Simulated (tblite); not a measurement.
**Geometry relaxation of C₂H₉FN₂Si₂**

System: C₂H₉FN₂Si₂.
Method: GFN2-xTB geometry optimisation, gas phase (tblite 0.8.0).

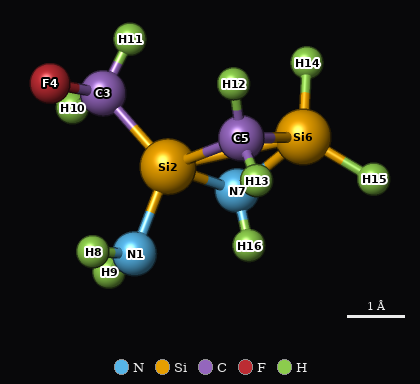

Figure 1. The input geometry (ball-and-stick view, seen at a tilt; atoms are numbered from 1 in the order of the input). Bond lengths as drawn: C–F 1.36 Å, C–H 1.09 to 1.10 Å, C–Si 1.81 to 1.90 Å, H–N 1.02 to 1.03 Å, H–Si 1.47 to 1.48 Å, N–Si 1.68 to 1.71 Å and Si–Si 2.49 Å.

### Input
```
{"job": {"xc": "GFN2-xTB", "basis": "xTB", "kind": "relax"}, "charge": 0, "multiplicity": 1}
N     -1.484300    -1.318600     0.473800
Si    -0.452800    -0.044500     0.092300
C     -1.140800     1.623400    -0.060400
F     -1.710800     2.008700     1.115000
C      1.203900    -0.152600     0.977900
Si     1.847400    -0.342000    -0.802600
N      0.259800    -0.749500    -1.273400
H     -1.979200    -1.105400     1.347100
H     -2.212400    -1.378400    -0.237000
H     -1.943600     1.671800    -0.815200
H     -0.402400     2.378500    -0.320900
H      1.536700     0.747700     1.487100
H      1.352200    -1.029800     1.608400
H      2.227500     0.941600    -1.439200
H      2.741800    -1.486300    -1.028400
H      0.149200    -1.755600    -1.135700
```

The first line tells a small driver script what to run in tblite; the rest is the geometry in Å.

Run on 1 CPU thread, shared host.

Launched with:
```bash
OMP_NUM_THREADS=1 python <driver script> task.json out
```

### What the program printed
```
step      E/eV     max force
  0    -622.59100    2.903
  1    -622.87465    1.149
  2    -622.97131    0.898
  3    -623.06313    0.758
  4    -623.12592    0.777
  5    -623.19324    0.728
  6    -623.25442    0.570
  7    -623.30559    0.550
  8    -623.33824    0.422
  9    -623.36176    0.367
 10    -623.38762    0.410
 11    -623.41410    0.474
 12    -623.44188    0.532
 13    -623.47071    0.473
 14    -623.49803    0.762
 15    -623.47632    1.862
 16    -623.51567    1.613
 17    -623.54085    0.642
 18    -623.56789    0.264
 19    -623.58622    0.357
 20    -623.60433    0.675
 21    -623.62157    0.207
 22    -623.62959    0.251
 23    -623.63748    0.353
 24    -623.64509    0.281
 25    -623.65135    0.306
 26    -623.65743    0.201
 27    -623.66350    0.235
 28    -623.66885    0.213
 29    -623.67258    0.133
 30    -623.67493    0.111
 31    -623.67692    0.139
 32    -623.67901    0.145
 33    -623.68134    0.118
 34    -623.68397    0.104
 35    -623.68646    0.119
 36    -623.68843    0.134
 37    -623.69029    0.135
 38    -623.69318    0.139
 39    -623.69794    0.176
 40    -623.70372    0.192
 41    -623.70852    0.165
 42    -623.71162    0.147
 43    -623.71347    0.112
 44    -623.71547    0.116
 45    -623.71795    0.112
 46    -623.72016    0.095
 47    -623.72176    0.095
 48    -623.72299    0.082
 49    -623.72421    0.106
 50    -623.72544    0.083
 51    -623.72691    0.100
 52    -623.72784    0.144
 53    -623.72947    0.134
 54    -623.73131    0.131
 55    -623.73313    0.103
 56    -623.73437    0.078
 57    -623.73521    0.113
 58    -623.73600    0.111
 59    -623.73716    0.116
 60    -623.73879    0.127
 61    -623.74057    0.095
 62    -623.74186    0.066
 63    -623.74263    0.068
 64    -623.74331    0.076
 65    -623.74411    0.078
 66    -623.74506    0.089
 67    -623.74613    0.084
 68    -623.74711    0.093
 69    -623.74824    0.088
 70    -623.74969    0.093
 71    -623.75147    0.114
 72    -623.75247    0.144
 73    -623.75344    0.088
 74    -623.75401    0.060
 75    -623.75495    0.062
 76    -623.75605    0.073
 77    -623.75812    0.127
 78    -623.76044    0.134
 79    -623.76257    0.135
 80    -623.76384    0.160
 81    -623.76466    0.108
 82    -623.76535    0.089
 83    -623.76660    0.135
 84    -623.76764    0.137
 85    -623.76977    0.164
 86    -623.77212    0.129
 87    -623.77422    0.113
 88    -623.77587    0.109
 89    -623.77542    0.350
 90    -623.77762    0.072
 91    -623.77841    0.071
 92    -623.78092    0.089
 93    -623.78190    0.112
 94    -623.78376    0.126
 95    -623.78566    0.116
 96    -623.78795    0.235
 97    -623.78951    0.238
 98    -623.79282    0.278
 99    -623.79603    0.332
100    -623.80020    0.447
101    -623.80698    0.353
102    -623.81280    0.402
103    -623.81313    1.026
104    -623.82587    0.275
105    -623.82847    0.097
106    -623.83105    0.133
107    -623.83441    0.149
108    -623.83526    0.064
109    -623.83557    0.036
110    -623.83594    0.041
111    -623.83617    0.055
112    -623.83642    0.051
113    -623.83655    0.032
114    -623.83664    0.020
115    -623.83672    0.029
116    -623.83683    0.048
117    -623.83696    0.055
118    -623.83710    0.044
119    -623.83724    0.025
120    -623.83738    0.029
121    -623.83756    0.047
122    -623.83778    0.057
123    -623.83799    0.054
124    -623.83817    0.040
125    -623.83834    0.031
126    -623.83850    0.037
127    -623.83867    0.034
128    -623.83882    0.030
129    -623.83892    0.020
130    -623.83898    0.022
131    -623.83904    0.026
132    -623.83911    0.026
133    -623.83919    0.025
134    -623.83925    0.023
135    -623.83929    0.020
136    -623.83932    0.016
137    -623.83935    0.016
138    -623.83938    0.013
139    -623.83941    0.009
140    -623.83943    0.011
141    -623.83945    0.010
142    -623.83947    0.016
143    -623.83948    0.009
144    -623.83949    0.014
145    -623.83950    0.009
146    -623.83952    0.007
147    -623.83953    0.009
148    -623.83953    0.007
149    -623.83954    0.007
150    -623.83955    0.006
151    -623.83956    0.006
152    -623.83956    0.005
153    -623.83956    0.005
154    -623.83957    0.004
155    -623.83957    0.006
156    -623.83957    0.006
157    -623.83958    0.006
158    -623.83958    0.004
159    -623.83958    0.003
160    -623.83958    0.003
```

### Trajectory as extended XYZ (Å, eV, eV/Å), 12 frames, from step=0 to step=160
```
16
Properties=species:S:1:pos:R:3:forces:R:3 step=0 energy=-622.59100
N    -1.4843   -1.3186    0.4738   -2.2950  -0.3450   1.2380
Si   -0.4528   -0.0445    0.0923    0.6550  -0.7860   1.5790
C    -1.1408    1.6234   -0.0604   -0.8490   1.8780  -1.1360
F    -1.7108    2.0087    1.1150   -0.2890   0.2200   0.6300
C     1.2039   -0.1526    0.9779    0.6840   0.6740   0.6110
Si    1.8474   -0.3420   -0.8026    2.2040   0.0960  -0.0500
N     0.2598   -0.7495   -1.2734   -0.2120  -1.3730  -2.5490
H    -1.9792   -1.1054    1.3471    0.1040  -0.5560  -0.2820
H    -2.2124   -1.3784   -0.2370    0.1050  -0.4010   0.1810
H    -1.9436    1.6718   -0.8152    0.1380   0.0640   0.1050
H    -0.4024    2.3785   -0.3209    0.0680   0.1880  -0.0100
H     1.5367    0.7477    1.4871    0.0680  -0.1930   0.3080
H     1.3522   -1.0298    1.6084   -0.0510   0.3040  -0.0880
H     2.2275    0.9416   -1.4392   -0.1180  -0.3930   0.1920
H     2.7418   -1.4863   -1.0284   -0.0380   0.2800   0.0000
H     0.1492   -1.7556   -1.1357   -0.1750   0.3430  -0.7280
16
Properties=species:S:1:pos:R:3:forces:R:3 step=14 energy=-623.49803
N    -1.7199   -1.2707    0.6461    0.0390  -0.0040   0.0980
Si   -0.4861   -0.1474    0.1957   -0.0300  -0.0420  -0.0800
C    -1.1682    1.6622   -0.0923    0.1240  -0.3320  -0.0640
F    -1.7533    2.0685    1.1051    0.0670   0.0810  -0.3440
C     1.2632   -0.0903    0.9953   -0.1390   0.0600  -0.0650
Si    1.9670   -0.3927   -0.7487    0.1660   0.0260  -0.2000
N     0.3495   -0.8287   -1.1844   -0.2850  -0.4870  -0.4620
H    -2.2098   -1.1696    1.5233    0.0410   0.0700  -0.1810
H    -2.3420   -1.6014   -0.0805    0.1060   0.0840   0.2020
H    -1.9514    1.7061   -0.8669    0.1700   0.0240   0.3070
H    -0.3871    2.3962   -0.3461   -0.2670  -0.2020   0.1790
H     1.5869    0.8080    1.5111   -0.0910  -0.1220   0.1170
H     1.4473   -0.9650    1.6141   -0.0380   0.2170   0.1430
H     2.3785    0.8230   -1.4500    0.0350   0.1260  -0.0110
H     2.9545   -1.4246   -1.0031    0.0810  -0.2080   0.0790
H     0.0634   -1.5645   -1.8301    0.0200   0.7080   0.2820
16
Properties=species:S:1:pos:R:3:forces:R:3 step=29 energy=-623.67258
N    -1.7001   -1.3123    0.7480   -0.0080   0.0050   0.0230
Si   -0.4866   -0.2166    0.1952   -0.0060  -0.0440  -0.0060
C    -1.1569    1.5612   -0.1013   -0.0250   0.0430   0.0050
F    -1.7636    2.0349    1.0512   -0.0420   0.0280   0.0140
C     1.2459   -0.1020    0.9814    0.0350  -0.0320  -0.0270
Si    1.9907   -0.4235   -0.7532   -0.0290   0.0370  -0.0230
N     0.3557   -0.8042   -1.2122   -0.0390  -0.0500  -0.1170
H    -2.2279   -1.0398    1.5631    0.0460   0.0090   0.0000
H    -2.3344   -1.6796    0.0547    0.0510  -0.0400   0.0130
H    -1.9165    1.6183   -0.8830   -0.0390  -0.0090  -0.0340
H    -0.3612    2.2670   -0.3422    0.0020   0.0440  -0.0040
H     1.4942    0.8430    1.4557    0.0250  -0.0990   0.0110
H     1.4670   -0.9037    1.6773   -0.0140   0.0720   0.0640
H     2.4370    0.7937   -1.4408    0.1000  -0.0180   0.0210
H     2.9578   -1.5111   -0.9075   -0.1090   0.0120   0.0040
H    -0.0087   -1.1164   -2.0977    0.0520   0.0430   0.0570
16
Properties=species:S:1:pos:R:3:forces:R:3 step=43 energy=-623.71347
N    -1.6268   -1.3130    0.7994    0.0300   0.0190  -0.0070
Si   -0.4874   -0.1803    0.1724    0.0300   0.0430   0.0160
C    -1.2145    1.5793   -0.1191   -0.0250   0.0070   0.0100
F    -1.8692    2.0418    1.0106   -0.0250  -0.0230   0.0230
C     1.2450   -0.1128    0.9706   -0.0610   0.0210   0.0060
Si    2.0052   -0.4473   -0.7502   -0.0780  -0.0570  -0.0130
N     0.3564   -0.6865   -1.2637    0.0180   0.0500   0.0080
H    -2.1712   -1.0025    1.5881   -0.0350  -0.0150   0.0170
H    -2.2067   -1.8487    0.1730    0.0670   0.0310  -0.0180
H    -1.9563    1.5984   -0.9211   -0.0090   0.0110  -0.0180
H    -0.4404    2.3153   -0.3455   -0.0180  -0.0020  -0.0040
H     1.5090    0.8322    1.4330    0.0570  -0.0330   0.0320
H     1.4226   -0.8999    1.6951    0.0230   0.0420   0.0000
H     2.6639    0.7243   -1.3485   -0.0340  -0.1060   0.0120
H     2.7677   -1.6789   -0.9329    0.0630   0.0230   0.0040
H    -0.0048   -0.9124   -2.1726   -0.0010  -0.0100  -0.0690
16
Properties=species:S:1:pos:R:3:forces:R:3 step=58 energy=-623.73600
N    -1.5413   -1.2826    0.8190    0.0030   0.0320  -0.0140
Si   -0.4718   -0.0970    0.1686    0.0170   0.0750   0.0130
C    -1.2937    1.6222   -0.1200   -0.0040  -0.0140   0.0130
F    -2.0030    2.0172    1.0021   -0.0010  -0.0060  -0.0030
C     1.2595   -0.1163    0.9691    0.0270   0.0330  -0.0040
Si    2.0057   -0.5368   -0.7401    0.0120   0.0220   0.0190
N     0.3560   -0.5732   -1.2888   -0.0650  -0.0690  -0.0570
H    -2.1625   -1.0068    1.5626   -0.0080   0.0120  -0.0290
H    -2.0043   -1.9184    0.1926   -0.0330  -0.0370  -0.0270
H    -2.0174    1.6108   -0.9410    0.0270  -0.0340   0.0320
H    -0.5663    2.4123   -0.3206   -0.0150  -0.0270   0.0420
H     1.6124    0.8092    1.4093   -0.0090   0.0320   0.0100
H     1.3705   -0.8910    1.7204    0.0290   0.0040  -0.0370
H     2.7655    0.5664   -1.3390    0.0130  -0.0460  -0.0110
H     2.6949   -1.8153   -0.9058   -0.0230   0.0040   0.0210
H    -0.0118   -0.7917   -2.1998    0.0300   0.0190   0.0320
16
Properties=species:S:1:pos:R:3:forces:R:3 step=72 energy=-623.75247
N    -1.5065   -1.2189    0.7871   -0.0520  -0.1210  -0.0580
Si   -0.4311   -0.0220    0.1746   -0.0160  -0.0630  -0.0050
C    -1.3701    1.6333   -0.0679    0.0210   0.0130   0.0240
F    -2.1692    1.8952    1.0312    0.0000   0.0100  -0.0070
C     1.3135   -0.0666    0.9487    0.0300   0.0210  -0.0190
Si    2.0146   -0.6150   -0.7442   -0.0280   0.0350   0.0330
N     0.3736   -0.4820   -1.3024    0.0150   0.0340   0.0690
H    -2.2386   -0.9628    1.4294    0.0170   0.0150  -0.0680
H    -1.7819   -1.9936    0.2039    0.0270   0.0710   0.0960
H    -2.0447    1.5811   -0.9260   -0.0110   0.0160   0.0090
H    -0.7210    2.5003   -0.1940    0.0150   0.0040   0.0360
H     1.6942    0.8698    1.3406    0.0330   0.0100  -0.0240
H     1.4300   -0.8125    1.7281   -0.0390   0.0440   0.0100
H     2.9248    0.3092   -1.4257   -0.0260  -0.0260   0.0260
H     2.5079   -1.9913   -0.7723    0.0290  -0.0110  -0.0340
H    -0.0032   -0.6154   -2.2226   -0.0140  -0.0520  -0.0880
16
Properties=species:S:1:pos:R:3:forces:R:3 step=87 energy=-623.77422
N    -1.5402   -1.2024    0.7338   -0.0650  -0.0020  -0.0340
Si   -0.4307   -0.0274    0.1478   -0.0220  -0.0100   0.0260
C    -1.3733    1.6396    0.0185    0.0180   0.0010  -0.0470
F    -2.2234    1.7946    1.1003    0.0640  -0.0060  -0.0400
C     1.3200   -0.0082    0.9148    0.0610  -0.0050  -0.0290
Si    2.0119   -0.6598   -0.7418    0.0640  -0.0270  -0.0270
N     0.3835   -0.4914   -1.3236   -0.0380  -0.0120  -0.0100
H    -2.3789   -0.8931    1.1952   -0.0150  -0.0460   0.0000
H    -1.6648   -2.0927    0.2813    0.0550   0.0670   0.0720
H    -2.0088    1.6777   -0.8682   -0.0230  -0.0110  -0.0170
H    -0.7197    2.5132    0.0025   -0.0070  -0.0210   0.0710
H     1.6925    0.9743    1.1893    0.0010  -0.0330   0.0280
H     1.4765   -0.6620    1.7658   -0.0630   0.0210  -0.0080
H     2.9612    0.2063   -1.4394    0.0020   0.0300  -0.0190
H     2.4774   -2.0499   -0.7565   -0.0220   0.0330   0.0320
H     0.0094   -0.7099   -2.2312   -0.0080   0.0240   0.0040
16
Properties=species:S:1:pos:R:3:forces:R:3 step=101 energy=-623.80698
N    -1.6380   -1.1584    0.6094   -0.2150  -0.2740  -0.0570
Si   -0.4470   -0.0381    0.1166    0.0740   0.3280  -0.0120
C    -1.3543    1.6486    0.0077   -0.0340  -0.0210  -0.0930
F    -2.2333    1.7644    1.0716    0.0920   0.0970  -0.0460
C     1.3023   -0.0186    0.8963   -0.0050  -0.0150  -0.0270
Si    2.0084   -0.6492   -0.7558   -0.0710   0.1320  -0.1470
N     0.3726   -0.5236   -1.3431    0.1250   0.0750   0.0690
H    -2.4148   -0.9146    1.2024    0.1390   0.0090  -0.0570
H    -1.4912   -2.1540    0.5460   -0.0060   0.1660   0.0890
H    -1.9671    1.7344   -0.8944    0.0450  -0.0470   0.0550
H    -0.6827    2.5136    0.0410   -0.1150  -0.1410   0.1090
H     1.6979    0.9463    1.1993   -0.0870  -0.0420   0.0620
H     1.4202   -0.7014    1.7283    0.0560   0.0100   0.0900
H     2.9585    0.2438   -1.4327   -0.0770  -0.1030   0.0320
H     2.4435   -2.0387   -0.7297    0.1140  -0.1180  -0.0390
H     0.0173   -0.6456   -2.2743   -0.0340  -0.0560  -0.0290
16
Properties=species:S:1:pos:R:3:forces:R:3 step=116 energy=-623.83683
N    -1.6878   -1.1647    0.5325   -0.0290   0.0010   0.0250
Si   -0.4585   -0.0370    0.1132   -0.0100   0.0020   0.0060
C    -1.3490    1.6529    0.0030   -0.0050  -0.0040  -0.0010
F    -2.2222    1.8087    1.0644    0.0080  -0.0060   0.0020
C     1.2854   -0.0441    0.9044    0.0060  -0.0030   0.0030
Si    2.0038   -0.6354   -0.7663    0.0050  -0.0030   0.0120
N     0.3716   -0.5089   -1.3460   -0.0110   0.0020   0.0060
H    -2.3866   -0.8979    1.2081    0.0260   0.0010  -0.0400
H    -1.4522   -2.1394    0.6250   -0.0040   0.0190   0.0120
H    -1.9525    1.7426   -0.9013    0.0060  -0.0040   0.0050
H    -0.6586    2.4965    0.0486   -0.0160  -0.0070  -0.0110
H     1.6547    0.9181    1.2449    0.0130  -0.0120  -0.0030
H     1.4118   -0.7399    1.7278    0.0020  -0.0020  -0.0070
H     2.9262    0.2766   -1.4423    0.0010   0.0000   0.0010
H     2.5085   -2.0110   -0.7700    0.0010   0.0140  -0.0060
H    -0.0023   -0.7082   -2.2575    0.0080   0.0030  -0.0050
16
Properties=species:S:1:pos:R:3:forces:R:3 step=130 energy=-623.83898
N    -1.6875   -1.1565    0.5415    0.0090  -0.0140   0.0020
Si   -0.4505   -0.0387    0.1178    0.0060  -0.0080   0.0010
C    -1.3585    1.6403   -0.0012    0.0030   0.0030  -0.0040
F    -2.2209    1.8013    1.0680    0.0020  -0.0050   0.0080
C     1.2950   -0.0632    0.9083   -0.0080   0.0000  -0.0050
Si    2.0123   -0.6322   -0.7701    0.0010  -0.0020  -0.0010
N     0.3800   -0.4927   -1.3470    0.0030  -0.0070  -0.0050
H    -2.4201   -0.8532    1.1616   -0.0160   0.0140   0.0070
H    -1.4580   -2.1227    0.7060    0.0120   0.0050  -0.0080
H    -1.9738    1.7060   -0.8992   -0.0060   0.0000  -0.0060
H    -0.6810    2.4940    0.0204    0.0070   0.0090  -0.0030
H     1.6732    0.8911    1.2607   -0.0040  -0.0060   0.0080
H     1.4168   -0.7716    1.7216   -0.0010   0.0030  -0.0070
H     2.9366    0.2879   -1.4330    0.0010   0.0040   0.0040
H     2.5169   -2.0068   -0.8020   -0.0010   0.0040   0.0040
H     0.0119   -0.6740   -2.2647   -0.0100   0.0000   0.0050
16
Properties=species:S:1:pos:R:3:forces:R:3 step=145 energy=-623.83950
N    -1.6955   -1.1544    0.5464    0.0000   0.0060   0.0010
Si   -0.4530   -0.0453    0.1163    0.0010  -0.0030   0.0000
C    -1.3485    1.6401   -0.0090   -0.0020  -0.0030   0.0000
F    -2.1957    1.8143    1.0706    0.0000   0.0060   0.0020
C     1.2896   -0.0734    0.9102   -0.0030   0.0020   0.0040
Si    2.0135   -0.6182   -0.7729   -0.0030   0.0040  -0.0040
N     0.3767   -0.5117   -1.3451    0.0010  -0.0010   0.0010
H    -2.4303   -0.8411    1.1594   -0.0020   0.0010   0.0000
H    -1.4656   -2.1177    0.7248    0.0020  -0.0070  -0.0020
H    -1.9755    1.7020   -0.8993   -0.0040   0.0010  -0.0020
H    -0.6652    2.4898   -0.0035    0.0010  -0.0020   0.0000
H     1.6648    0.8733    1.2848   -0.0010   0.0050   0.0000
H     1.4072   -0.7973    1.7102    0.0030  -0.0050  -0.0020
H     2.9167    0.3303   -1.4254    0.0010   0.0000   0.0000
H     2.5467   -1.9805   -0.8186    0.0050  -0.0080   0.0010
H     0.0065   -0.7013   -2.2603    0.0000   0.0040   0.0030
16
Properties=species:S:1:pos:R:3:forces:R:3 step=160 energy=-623.83958
N    -1.7000   -1.1548    0.5480    0.0010   0.0000  -0.0010
Si   -0.4544   -0.0491    0.1187   -0.0010   0.0000  -0.0030
C    -1.3460    1.6384   -0.0110    0.0000   0.0000   0.0010
F    -2.1859    1.8243    1.0723    0.0020   0.0010   0.0010
C     1.2887   -0.0750    0.9119    0.0030  -0.0010  -0.0010
Si    2.0139   -0.6138   -0.7731   -0.0010   0.0000   0.0010
N     0.3757   -0.5161   -1.3425   -0.0020   0.0000   0.0010
H    -2.4335   -0.8411    1.1624    0.0020   0.0000  -0.0020
H    -1.4743   -2.1202    0.7210    0.0010   0.0000   0.0000
H    -1.9781    1.6984   -0.8980    0.0000  -0.0020   0.0010
H    -0.6580    2.4844   -0.0150   -0.0010   0.0010  -0.0010
H     1.6611    0.8715    1.2897   -0.0010   0.0010  -0.0010
H     1.4100   -0.8021    1.7086   -0.0020   0.0000   0.0000
H     2.9116    0.3400   -1.4259   -0.0010   0.0000   0.0010
H     2.5560   -1.9731   -0.8201   -0.0010   0.0000   0.0000
H     0.0056   -0.7030   -2.2583    0.0000   0.0010   0.0020
```

### Summary

- outcome: converged
- total energy: −623.8396 eV
- wall time: 1 s
- peak memory: 0.18 GiB

Hardware: one thread of Arm Neoverse V2. The machine was shared with other jobs.
